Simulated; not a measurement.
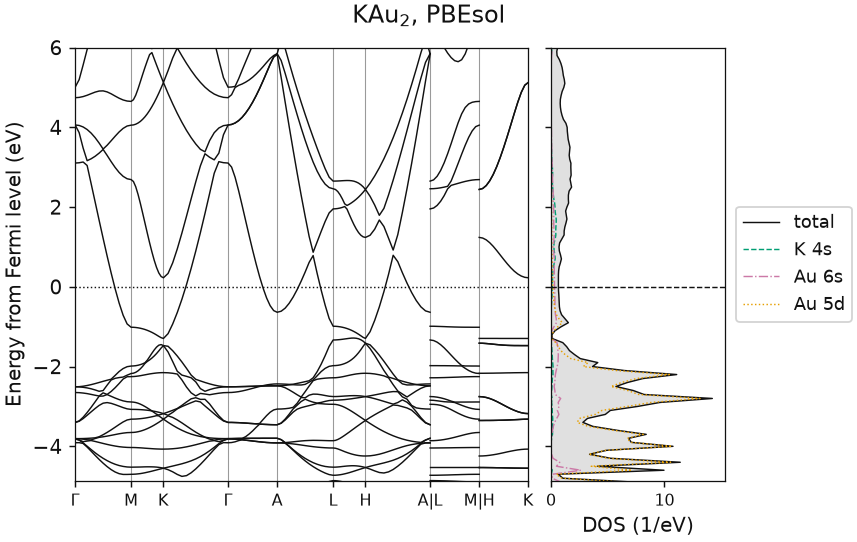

Band structure and density of states of KAu₂, space group P6/mmm, 3 atoms in the cell. Computed with an electronic-structure code: DFT PBEsol, scalar-relativistic, plane waves, PAW, no spin polarisation, 12×12×10 k mesh, Gaussian smearing of 0.1 eV. Energies are counted from the Fermi level. The partial curves are projected on Löwdin-orthogonalised atomic shells; they sum to less than the total at higher energies, where shells without a projector contribute.

A metal: 1 band crosses the Fermi level along this path. Bands cross the Fermi level on Γ–M, K–Γ, Γ–A, A–L and H–A, and not on M–K, L–H, L–M and H–K. At Γ the nearest levels lie 2.51 eV below and 3.10 eV above the Fermi level. The density of states at the Fermi level is about 0.67 per eV and cell (mean within 0.25 eV), or 0.22 per atom.

The structure is an invented one, so it need not be a known or stable phase. Spin-orbit coupling is left out, which matters for Au.

Cost: the PBEsol single point behind this (3 atoms in its input) took 51 s (wall time) on one thread of Arm Neoverse V1, with a peak memory of 0.58 GiB. The host was shared with other jobs. The program was a development build.
